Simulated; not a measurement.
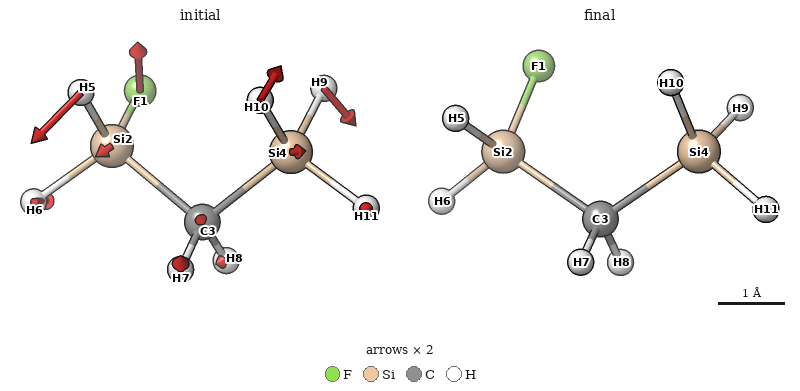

The structure of CH7FSi2 (coarse preliminary run) before (left) and after (right) a relaxation, at one scale. The red arrows give the displacements, 2 times their true length.

The picture is a ball-and-stick view, seen at a tilt.

The start comes from a force field.

The calculation used RKS PBE-D4/def2-SVP.

Input
```yaml
crystal:
  periodic: [false, false, false]
  atoms:
    - {symbol: F, position_ang: [-1.687300, 1.533600, 0.429400]}
    - {symbol: Si, position_ang: [-0.158000, 1.435600, 0.456100]}
    - {symbol: C, position_ang: [0.341500, -0.343200, 0.692100]}
    - {symbol: Si, position_ang: [-0.109100, -1.214500, -0.885700]}
    - {symbol: H, position_ang: [0.487700, 2.060300, -0.724900]}
    - {symbol: H, position_ang: [0.374800, 2.214300, 1.644400]}
    - {symbol: H, position_ang: [1.432600, -0.430400, 0.866200]}
    - {symbol: H, position_ang: [-0.137100, -0.812700, 1.542300]}
    - {symbol: H, position_ang: [-1.613700, -1.146200, -1.116400]}
    - {symbol: H, position_ang: [0.578600, -0.609000, -2.071600]}
    - {symbol: H, position_ang: [0.315300, -2.660900, -0.823700]}
basis:
  gaussian: {orbitals: def2-SVP}
hamiltonian: {xc: pbe, dispersion: d4}
relax: {f_tol: 0.03, max_steps: 200}
```

> What changed between the two?

Over 13 accepted moves (14 points after the start) the energy falls by 38.1 kJ/mol. Largest force component: 4.8 eV/Å at the start, 0.028 eV/Å at the end. The line search rejected the trial step at point 4 of the run, counted from 0. The forces were under the threshold at step 5 (counted from 0), but the run went on from there. The largest move after the best rigid fit is that of H5, 0.56 Å. By element the largest moves are H 0.56 Å, F 0.56 Å, Si 0.16 Å, C 0.10 Å. Among the contacts that change: F1–Si2 1.533 → 1.647 Å, C3–Si4 1.858 → 1.901 Å, C3–H8 1.083 → 1.111 Å, Si2–H5 1.484 → 1.502 Å. Bond angles that change, for instance: Si2–C3–Si4 106.0° → 113.9°, H5–Si2–H6 104.7° → 110.4°, F1–Si2–H5 113.2° → 107.7°. Among other motions, groups turn about Si2–C3 by about 25°.

Time and hardware: a run of the calculation behind this (11 atoms in its input) took 13 s on 4 threads of Arm Neoverse V2. Launch command: `dft run in.yaml --threads 4 --pin off --events-out ev --progress --plain --max-ram 10444MiB`. The host was shared, so the time is rough. The program was a development build.
